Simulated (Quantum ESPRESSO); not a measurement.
# Band gap under strain: puckered PbS monolayer

Runs of a puckered PbS monolayer, by PBEsol in Quantum ESPRESSO; each point is a run of its own. Spin–orbit coupling is left out, which changes the bands of Pb strongly.

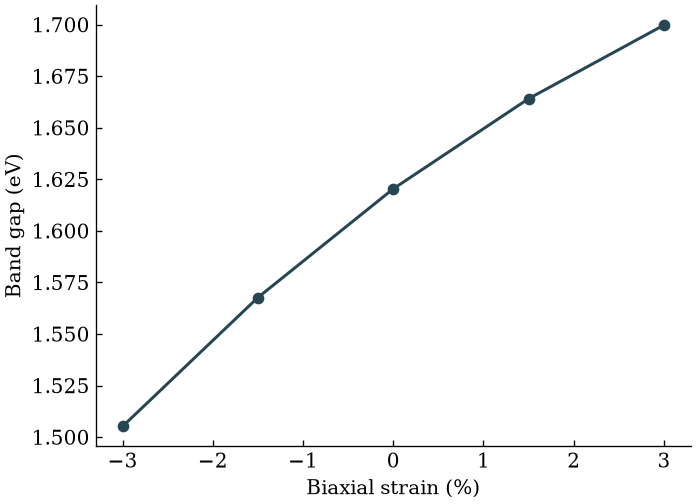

The gap is 1.62 eV in the starting cell, from which the strain counts, 1.51 eV at −3 % and 1.70 eV at +3 %. Among these cells the one at −1.5 % has the lowest energy, so the starting cell isn't quite the equilibrium of this functional. The gaps are taken between the mesh's k-points, so a finer mesh can make them a little smaller.

Values given without a source come from calculations.

The run (Quantum ESPRESSO, whole script of 5 runs, PBEsol, PbS, k-mesh 10×10×1, cutoff 40 Ry) took 24 min on 2 MPI ranks of AMD EPYC 7R13 (Zen 3), shared host.

[This study's Quantum ESPRESSO runs used version 7.5.]
